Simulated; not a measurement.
# Calculations on CH5FOSi

Part 1: Relaxation

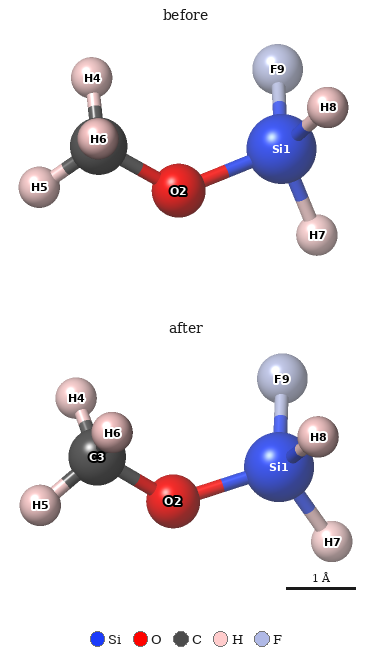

The structure of CH$_{5}$FOSi before (top) and after (bottom) a relaxation, at one scale.

A ball-and-stick model, seen at a tilt.

The run was meant to prepare an end point of a later path (reaction) calculation, from a guessed geometry; whether the relaxed structure still is that end point isn't judged here.

All numbers below come from RHF/def2-SVP. Settings: no spin polarisation; force threshold 0.03 eV/Å; at most 50 steps.

> Describe what moved and what it gained.

Over 11 geometry steps the energy falls by 0.190 eV. Largest force component: 1.1 eV/Å at the start, 0.028 eV/Å at the end. H6 moves most after the best rigid fit: 0.36 Å. By element the largest moves are H 0.36 Å, O 0.17 Å, F 0.16 Å, Si 0.08 Å, C 0.05 Å. Among the contacts that change: Si1–H7 1.444 → 1.465 Å, Si1–O2 1.642 → 1.626 Å, Si1–H8 1.469 → 1.473 Å. Among the angles between lasting bonds that change: O2–Si1–H7 94.0° → 108.2°, H7–Si1–H8 117.9° → 113.1°, H7–Si1–F9 113.2° → 108.4°. Among other motions, groups turn about O2–C3 by about 30°. Cost: 19 s on 1 thread of Arm Neoverse V2, with other jobs on the host, peak memory 0.14 GiB.

Limits of the set-up: Hartree-Fock leaves out electron correlation.

Part 2: Relaxation

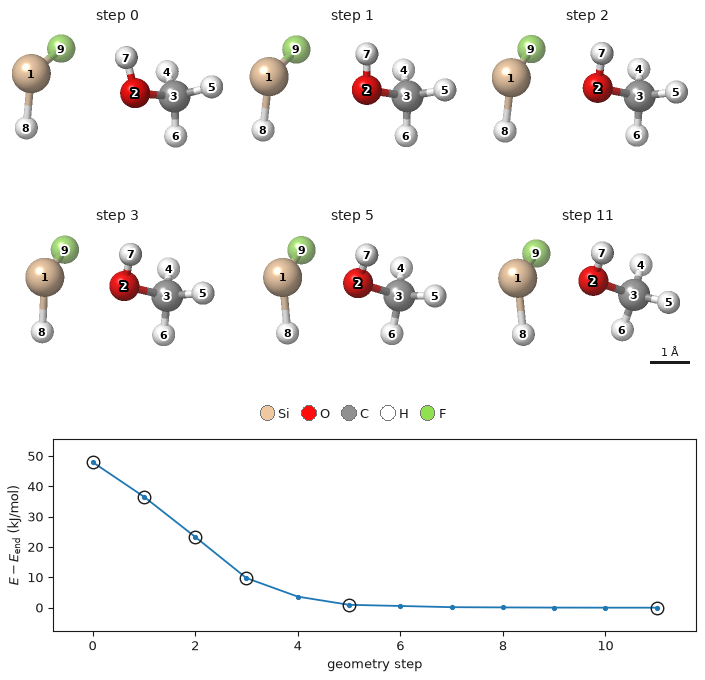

Frames of a relaxation of CH5FOSi, marked on the history of the run. The picture is a ball-and-stick view, seen from a free direction.

The run was meant to prepare an end point of a later path (reaction) calculation, from a guessed geometry; whether the relaxed structure still is that end point isn't judged here.

Level of theory: RHF/def2-SVP.

The input:
```yaml
crystal:
  periodic: [false, false, false]
  atoms:
    - { symbol: Si, position_ang: [-0.015993, 0.236386, -1.166677] }
    - { symbol: O, position_ang: [0.886947, 0.188955, 1.54627] }
    - { symbol: C, position_ang: [0.104391, -0.386706, 2.559085] }
    - { symbol: H, position_ang: [-0.492307, -1.222508, 2.190935] }
    - { symbol: H, position_ang: [0.727016, -0.727042, 3.39144] }
    - { symbol: H, position_ang: [-0.5734, 0.382375, 2.926278] }
    - { symbol: H, position_ang: [1.327881, -0.500651, 1.028489] }
    - { symbol: H, position_ang: [-1.021014, 1.32119, -0.828885] }
    - { symbol: F, position_ang: [-0.874823, -1.041999, -0.611536] }
basis:
  gaussian: { orbitals: def2-SVP }
hamiltonian:
  xc: hf
relax:
  f_tol: 0.03
  max_steps: 50
```

Command:
```bash
dft run input.yaml --threads 1 --pin off --max-ram 2048MiB --backend cpu --events-out ev --progress --plain --runs-dir out
```

**What happens along the run?**

The atom that moves furthest after the best rigid fit is H8 (0.74 Å). By element the largest moves are H 0.74 Å, O 0.47 Å, Si 0.45 Å, C 0.28 Å, F 0.23 Å. Some distances before and after: Si1–O2 2.860 → 2.057 Å, O2–H7 0.969 → 0.948 Å, O2–C3 1.403 → 1.422 Å, Si1–F9 1.637 → 1.654 Å. Among other motions, groups turn about O2–C3 by about 25°. The energy falls by 48.0 kJ/mol in 11 geometry steps. Largest force component: 1.2 eV/Å at the start, 0.028 eV/Å at the end. Cost: 19 s on 1 thread of Arm Neoverse V2, on a shared host, peak memory 0.15 GiB. From step 0 to 1: H7 moves most (0.19 Å), energy −11.4 kJ/mol. From step 1 to 2: Si1 moves most (0.19 Å), energy −13.3 kJ/mol. From step 2 to 3: H8 moves most (0.20 Å), energy −13.6 kJ/mol. From step 3 to 5: H8 moves most (0.27 Å), energy −8.82 kJ/mol. From step 5 to 11: H6 moves most (0.19 Å), energy −0.95 kJ/mol.

| step | E − E(0), kJ/mol | largest force component, eV/Å |
| --- | --- | --- |
| 0 | 0.00 | 1.2355 |
| 1 | -11.40 | 1.7409 |
| 2 | -24.65 | 1.6977 |
| 3 | -38.26 | 1.1289 |
| 4 | -44.37 | 0.3540 |
| 5 | -47.07 | 0.2804 |
| 6 | -47.46 | 0.2088 |
| 7 | -47.86 | 0.0775 |
| 8 | -47.93 | 0.0392 |
| 9 | -47.99 | 0.0166 |
| 10 | -48.02 | 0.0378 |
| 11 | -48.02 | 0.0279 |

Limits of the set-up: the start holds two separate molecules, 2.7 Å apart at their closest, whose relative position is a soft coordinate and is computed without a dispersion correction; Hartree-Fock leaves out electron correlation.

Part 3: Path

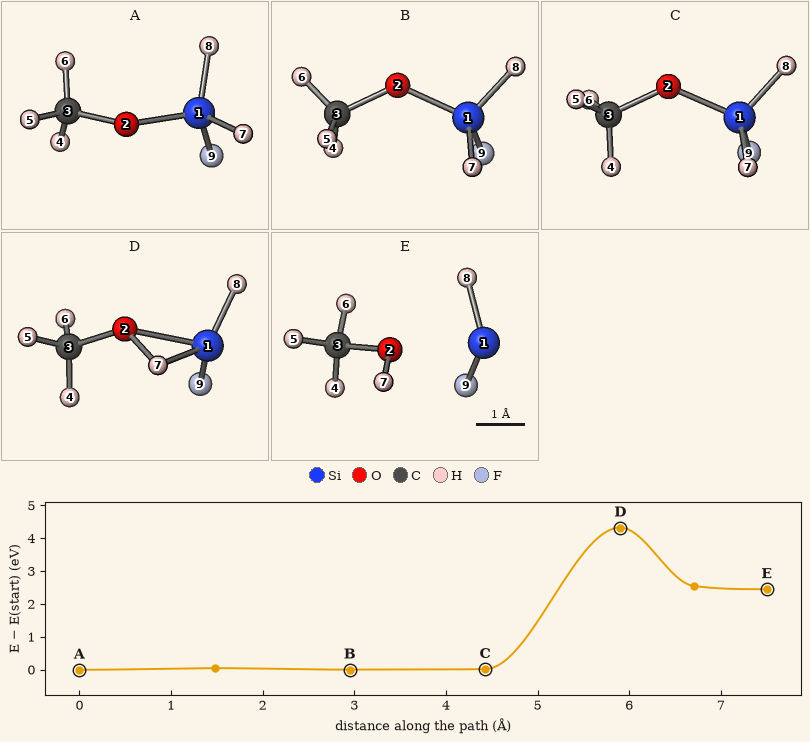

A search for the minimum-energy path of CH5FOSi by the nudged elastic band. Images are numbered from 0 (start) to 6 (end). Frames A to E are images 0, 2, 3, 4, 6. Style: ball-and-stick. Shown from a free direction.

Level of theory: RHF/def2-SVP. Set-up: 5 movable images; climbing image; force threshold 0.05 eV/Å; iteration limit 60; starting path through a guess of the saddle point.

Q: Read off the barrier and say what moves.

A: Forward barrier 4.33 eV, backward barrier 1.88 eV, with image 4 at the top; the reaction energy is +2.45 eV. The path has more than one stage, and so few images may leave a stage unresolved. Breaking: Si1–H7 (1.46 → 1.62 at the top → 2.57 Å). Forming: O2–H7 (2.51 → 1.27 at the top → 0.95 Å). The band converged in 37 iterations. The largest component of the band force went from 8.1 to 0.043 eV/Å. The climbing image converged on the top of the path. Its vibrational analysis gives one imaginary mode (2086i cm⁻¹), as a transition state must have.

Limits of the set-up: Hartree-Fock leaves out electron correlation.

The run took 3.2 min on 1 thread of Arm Neoverse V2, on a shared host, peak memory 0.15 GiB.
